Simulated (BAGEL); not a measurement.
# GeSiH3ClO (SMILES Cl[SiH]1[O][GeH2]1) at HF/6-31G(d) (density fitting with cc-pvqz-jkfit, spherical functions)

Aim: the vertical ionisation energy of GeSiH3ClO at HF/6-31G* (density fitting with cc-pvqz-jkfit, spherical functions), from 2 runs. 

Program for the calculation: BAGEL 1.2.2.

1 further run of the same task is left out (set aside as unsound or not needed).

## (1) The system as given

The species is GeSiH3ClO (7 atoms), meant as a singlet with charge 0. As SMILES, `Cl[SiH]1[O][GeH2]1`. The coordinates come from a PBE0-D4/def2-TZVP relaxation.

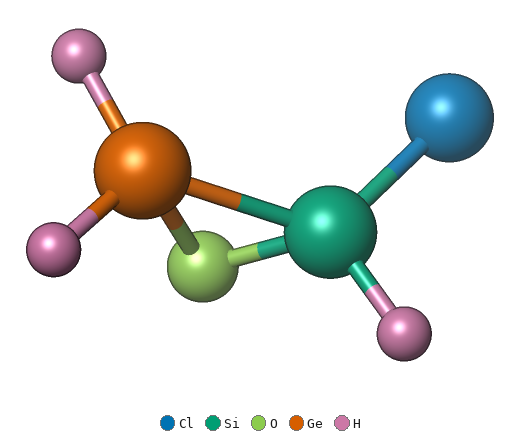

The structure, seen from a chosen angle (chlorine blue, silicon teal, oxygen green, germanium orange, hydrogen pink).

## (2) A single-point energy at HF/6-31G(d) (density fitting with cc-pvqz-jkfit, spherical functions)

File input.json:

```json
{ "bagel": [

{
  "title": "molecule",
  "basis": "6-31gs.json",
  "df_basis": "cc-pvqz-jkfit",
  "angstrom": "true",
  "geometry": [
    { "atom": "Cl", "xyz": [       0.946700,      -2.488800,       0.655700 ] },
    { "atom": "Si", "xyz": [      -0.269300,      -1.038200,      -0.101800 ] },
    { "atom": "O", "xyz": [       0.399800,       0.013200,      -1.157400 ] },
    { "atom": "Ge", "xyz": [       0.044800,       1.152900,       0.326900 ] },
    { "atom": "H", "xyz": [      -1.538000,      -1.691900,      -0.484400 ] },
    { "atom": "H", "xyz": [      -0.900200,       2.274100,      -0.128200 ] },
    { "atom": "H", "xyz": [       1.377500,       1.710600,       0.843500 ] }
  ]
},

{ "title": "hf" },

{ "title": "print", "file": "orbitals.molden", "orbitals": "true" }

]}
```

The basis set 6-31G* is read from a file made from the Basis Set Exchange's data (not shown).

Run with:

```bash
$ BAGEL_NUM_THREADS=1 BAGEL input.json > input.out
```

The log of the run:

```text
* using 1 threads per process

  ===============================================================
  ===============================================================

  *** Geometry ***

  { "atom" : "Cl", "xyz" : [      1.789004,     -4.703150,      1.239093 ] },
  { "atom" : "Si", "xyz" : [     -0.508903,     -1.961914,     -0.192374 ] },
  { "atom" : "O", "xyz" : [      0.755513,      0.024944,     -2.187169 ] },
  { "atom" : "Ge", "xyz" : [      0.084660,      2.178665,      0.617751 ] },
  { "atom" : "H", "xyz" : [     -2.906399,     -3.197228,     -0.915383 ] },
  { "atom" : "H", "xyz" : [     -1.701131,      4.297426,     -0.242263 ] },
  { "atom" : "H", "xyz" : [      2.603098,      3.232566,      1.593984 ] },

  Number of auxiliary basis functions:      773

  Since a DF basis is specified, we compute 2- and 3-index integrals:
    o Being stored without compression. Storage requirement is 0.048 GB

  Number of basis functions:       88
  Number of electrons      :       74

    * METHOD: MOLECULE                             0.55

  *** RHF ***

  === Nuclear Repulsion ===
   422.3381594333

      * DIIS with orbital gradients will be used.

  === RHF iteration (6-31gs.json) ===
      0      -2899.86637771          0.01937578           0.16
      1      -2899.93612639          0.01868137           0.15
      2      -2900.12152031          0.00135268           0.15
      3      -2900.12360808          0.00044165           0.15
      4      -2900.12382375          0.00010511           0.15
      5      -2900.12384209          0.00003744           0.15
      6      -2900.12384434          0.00001996           0.15
      7      -2900.12384497          0.00000863           0.15
      8      -2900.12384508          0.00000398           0.15
      9      -2900.12384510          0.00000091           0.15
     10      -2900.12384510          0.00000036           0.15
     11      -2900.12384510          0.00000016           0.15
     12      -2900.12384510          0.00000006           0.15
     13      -2900.12384510          0.00000003           0.15
     14      -2900.12384510          0.00000002           0.15
     15      -2900.12384510          0.00000001           0.15
    * SCF iteration converged.

    * Permanent dipole moment:
           (    0.709112,    -0.600920,    -0.664118) a.u.

    * METHOD: HF                                   2.66

    * METHOD: PRINT                                0.01

  ===============================================================
```

Wall time 3.6 s (1 thread of Intel Xeon 6975P-C (Granite Rapids), shared host); peak memory 0.21 GiB.

## (3) The doublet cation

File job.json:

```json
{ "bagel" : [

{
  "title" : "molecule",
  "basis" : "6-31gs.json",
  "df_basis" : "cc-pvqz-jkfit",
  "angstrom" : "true",
  "geometry" : [
    { "atom" : "Cl", "xyz" : [    0.946700,   -2.488800,    0.655700 ] },
    { "atom" : "Si", "xyz" : [   -0.269300,   -1.038200,   -0.101800 ] },
    { "atom" : "O", "xyz" : [    0.399800,    0.013200,   -1.157400 ] },
    { "atom" : "Ge", "xyz" : [    0.044800,    1.152900,    0.326900 ] },
    { "atom" : "H", "xyz" : [   -1.538000,   -1.691900,   -0.484400 ] },
    { "atom" : "H", "xyz" : [   -0.900200,    2.274100,   -0.128200 ] },
    { "atom" : "H", "xyz" : [    1.377500,    1.710600,    0.843500 ] }
  ]
},
{ "title" : "uhf", "charge" : 1, "nopen" : 1 },
{ "title" : "print", "file" : "orbitals.molden", "orbitals" : "true" }

]}
```

The basis set 6-31G* is read from a file made from the Basis Set Exchange's data (not shown).

Run with:

```bash
$ BAGEL_NUM_THREADS=1 BAGEL job.json > job.out
```

The log of the run:

```text
* using 1 threads per process

  ===============================================================
  ===============================================================

  *** Geometry ***

  { "atom" : "Cl", "xyz" : [      1.789004,     -4.703150,      1.239093 ] },
  { "atom" : "Si", "xyz" : [     -0.508903,     -1.961914,     -0.192374 ] },
  { "atom" : "O", "xyz" : [      0.755513,      0.024944,     -2.187169 ] },
  { "atom" : "Ge", "xyz" : [      0.084660,      2.178665,      0.617751 ] },
  { "atom" : "H", "xyz" : [     -2.906399,     -3.197228,     -0.915383 ] },
  { "atom" : "H", "xyz" : [     -1.701131,      4.297426,     -0.242263 ] },
  { "atom" : "H", "xyz" : [      2.603098,      3.232566,      1.593984 ] },

  Number of auxiliary basis functions:      773

  Since a DF basis is specified, we compute 2- and 3-index integrals:
    o Being stored without compression. Storage requirement is 0.048 GB

  Number of basis functions:       88
  Number of electrons      :       74

    * METHOD: MOLECULE                             0.56

  *** Open-shell HF ***

  === Nuclear Repulsion ===
   422.3381594333

      * DIIS with orbital gradients will be used.

  === UHF iteration (6-31gs.json) ===
      0      -2899.51090635          0.03924584           0.32
      1      -2899.58553553          0.03984184           0.31
      2      -2899.64557932          0.03319644           0.31
      3      -2899.80480653          0.00176690           0.32
      4      -2899.80718070          0.00097094           0.31
      5      -2899.80834067          0.00073547           0.31
      6      -2899.80950491          0.00057350           0.31
      7      -2899.81065320          0.00032212           0.31
      8      -2899.81092267          0.00012445           0.32
      9      -2899.81093996          0.00006395           0.32
     10      -2899.81094390          0.00001960           0.32
     11      -2899.81094474          0.00001162           0.32
     12      -2899.81094497          0.00000499           0.32
     13      -2899.81094507          0.00000318           0.32
     14      -2899.81094511          0.00000198           0.32
     15      -2899.81094512          0.00000127           0.32
     16      -2899.81094512          0.00000077           0.32
     17      -2899.81094513          0.00000054           0.32
     18      -2899.81094513          0.00000042           0.32
     19      -2899.81094513          0.00000031           0.32
     20      -2899.81094513          0.00000019           0.31
     21      -2899.81094513          0.00000012           0.32
     22      -2899.81094513          0.00000007           0.32
     23      -2899.81094513          0.00000004           0.32
     24      -2899.81094513          0.00000003           0.31
     25      -2899.81094513          0.00000002           0.31
     26      -2899.81094513          0.00000001           0.31
    * SCF iteration converged.

    * S^2 (UHF) is 0.7848

    * Permanent dipole moment:
           (    1.066650,    -1.045945,    -0.533077) a.u.

    * METHOD: UHF                                  8.82

    * METHOD: PRINT                                0.01

  ===============================================================
```

Wall time 9.6 s (1 thread of Intel Xeon 6975P-C (Granite Rapids), shared host); peak memory 0.21 GiB.

## (4) Results

Level: HF/6-31G* (density fitting with cc-pvqz-jkfit, spherical functions).

```
                                          quantity           value
                   singlet GeSiH3ClO: total energy  -2900.12385 Eh
                  singlet GeSiH3ClO: dipole moment          2.90 D
                    singlet GeSiH3ClO: HOMO energy        -9.72 eV
                    singlet GeSiH3ClO: LUMO energy         1.79 eV
                  singlet GeSiH3ClO: HOMO–LUMO gap        11.51 eV
                      doublet cation: total energy  -2899.81095 Eh
                              doublet cation: ⟨S²⟩           0.785
vertical ionisation energy (to the doublet cation)        8.514 eV
```

In words: Removing an electron at fixed nuclei costs 8.51 eV (822 kJ/mol). The negative HOMO energy of the first species, 9.72 eV, lies 1.21 eV above that difference.
